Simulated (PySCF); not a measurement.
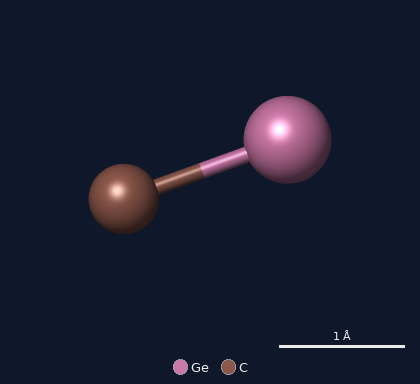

A diatomic species, drawn at its HF/STO-3G bond length. The species is neutral and a spin singlet. Program: PySCF 2.14.0; non-relativistic.

Give the equilibrium distance, the harmonic wavenumber and the dissociation energy to ground-configuration atoms with CCSD(T)/STO-3G; CCSD/STO-3G; HF/STO-3G; HSE06/STO-3G; TPSS/STO-3G; r2SCAN/STO-3G.

The species is CGe.

```json
{"level": "CCSD(T)/STO-3G", "r_e (Å)": "1.432", "ω_e (cm⁻¹)": "1348", "D_e (eV)": "6.48"}
{"level": "CCSD/STO-3G", "r_e (Å)": "1.428", "ω_e (cm⁻¹)": "1359", "D_e (eV)": "6.20"}
{"level": "HF/STO-3G", "r_e (Å)": "1.397", "ω_e (cm⁻¹)": "1507", "D_e (eV)": "2.39"}
{"level": "HSE06/STO-3G", "r_e (Å)": "1.387", "ω_e (cm⁻¹)": "1616", "D_e (eV)": "8.66"}
{"level": "TPSS/STO-3G", "r_e (Å)": "1.392", "ω_e (cm⁻¹)": "1589", "D_e (eV)": "10.11"}
{"level": "r2SCAN/STO-3G", "r_e (Å)": "1.392", "ω_e (cm⁻¹)": "1594", "D_e (eV)": "9.43"}
```

The run warned: large T1 diagnostic.
